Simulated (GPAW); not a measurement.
# Deformation density of AlPt₃

AlPt₃ (space group Pm3̄m, No. 221), a = 3.921 Å. Plotted is the PBE density from GPAW (a 450 eV cutoff and 6 × 6 × 6 k-points) minus the superposed densities of free spherical atoms, in a plane that holds the shortest Pt–Pt distance. The cell and the atoms were relaxed with PBE first. Green marks more electrons than in the free atoms, pink fewer; grey discs hide the 0.65 Å about each nucleus in or near the plane. Values under −0.12 e/Å³, found near nuclei, share the last colour.

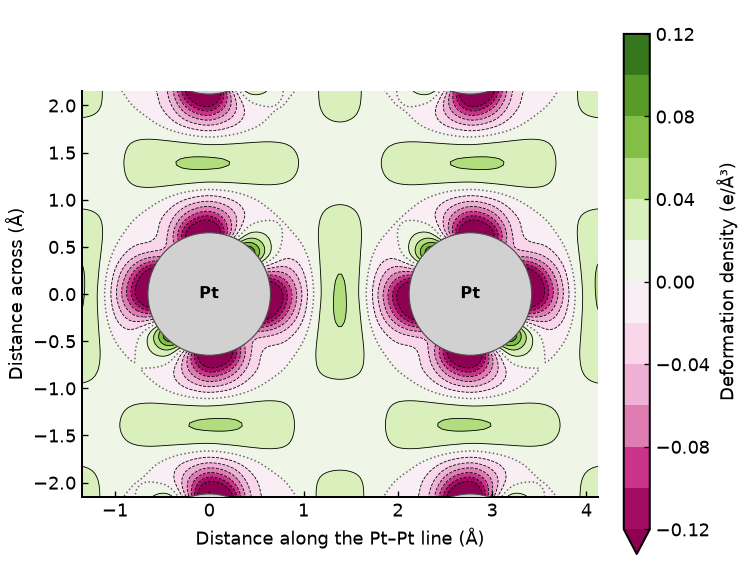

**Does electron density gather or thin out halfway between the two atoms?** It gathers: the map stands at 0.051 e/Å³ there.

**How far apart are the two atoms?** 2.77 Å, read along the horizontal axis.

**By how much does the density change from one colour step to the next?** By 0.02 e/Å³.

There is no strong ridge between the nuclei, as is usual for metals, whose bonding electrons are spread over the whole crystal.

Unless a measurement is named, the values are calculated.

Cost of the run (GPAW, SCF and density, PBE, AlPt3, 4 atoms, k-mesh 6×6×6, cutoff 450 eV): 14 s of wall time on 4 MPI ranks of Arm Neoverse N1, shared host.
